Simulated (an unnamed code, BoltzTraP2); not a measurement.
SrCaTe2 (invented, CuAu-ordered zincblende type), space group P-4m2: electronic bands.

Level of theory: DFT PBE, scalar-relativistic, plane waves, PAW, in the unnamed code. Settings: cutoff 420 eV, 6×6×4 k-mesh, Gaussian occupations, smearing width 0.01 eV, band mesh 12×12×8. Semilocal functionals usually give gaps that are too small, and light masses that are too light along with them. Spin–orbit coupling is left out, which can shift and split bands of the heavier elements. The structure was built on a prototype and is not known to exist; its stability against other structures was not tested.

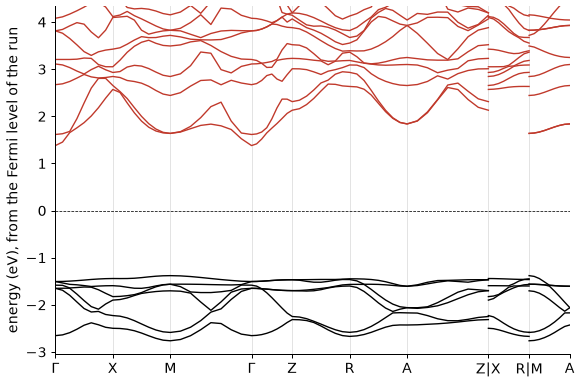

Electronic bands along the path; lines of filled and empty bands in two colours.

What are the main numbers here, and why do they look so?

The path shows an indirect gap of 2.76 eV (valence top at M, conduction bottom at Γ). The least direct gap is 2.88 eV. The 52 valence electrons fill 26 bands exactly, which allows a gap.

Wall times in the study that this comes from, which may hold more runs than are used here (SrCaTe2, 4 atoms), all on 2 threads of Intel Xeon Platinum 8488C (Sapphire Rapids), shared host:

| program | run | level | k-mesh | cutoff | dense mesh | runs | wall time |
| --- | --- | --- | --- | --- | --- | --- | --- |
| unnamed code | SCF | PBE | 4×4×4 | 420 eV | – | 3 | 3.7 to 5.7 s each |
| unnamed code | cell relaxation | PBE | 4×4×4 | 420 eV | – | 1 | 28 s |
| unnamed code | cell relaxation (altered settings) | PBE | 4×4×4 | 420 eV | – | 1 | 30 s |
| unnamed code | cell relaxation | PBE | 6×6×4 | 420 eV | – | 2 | 17 to 27 s each |
| unnamed code | SCF, dense-mesh levels and bands, from a saved state | PBE | 6×6×4 | 420 eV | 12×12×8 | 1 | 42 s |
| unnamed code | SCF and states at listed k-points, from a saved state | PBE | 6×6×4 | 420 eV | – | 1 | 47 s |
| BoltzTraP2 | BoltzTraP2 interpolation and integration | PBE | – | – | 12×12×8 | 1 | 5 s |
| unnamed code | relaxation of atoms and states at listed k-points | PBE | 4×4×4 | 420 eV | – | 6 | 10 to 20 s each |
| unnamed code | DFPT phonons | PBE | 6×6×4 | 420 eV | – | 1 | 3.5 min |
| unnamed code | SCF | PBE, spin-orbit | 6×6×4 | 420 eV | – | 1 | 49 s |
| unnamed code | SCF, dense-mesh levels and bands, from a saved state | PBE, spin-orbit | 6×6×4 | 420 eV | 10×10×8 | 1 | 3.4 min |
| unnamed code | SCF and states at listed k-points, from a saved state | PBE, spin-orbit | 6×6×4 | 420 eV | – | 1 | 4.6 min |
| BoltzTraP2 | BoltzTraP2 interpolation and integration | PBE, spin-orbit | – | – | 10×10×8 | 1 | 4.9 s |

[Hosts, paths, dates, database ids (printed as entryN), source tags and the programs' standing remarks are cut or masked in the printed files.]
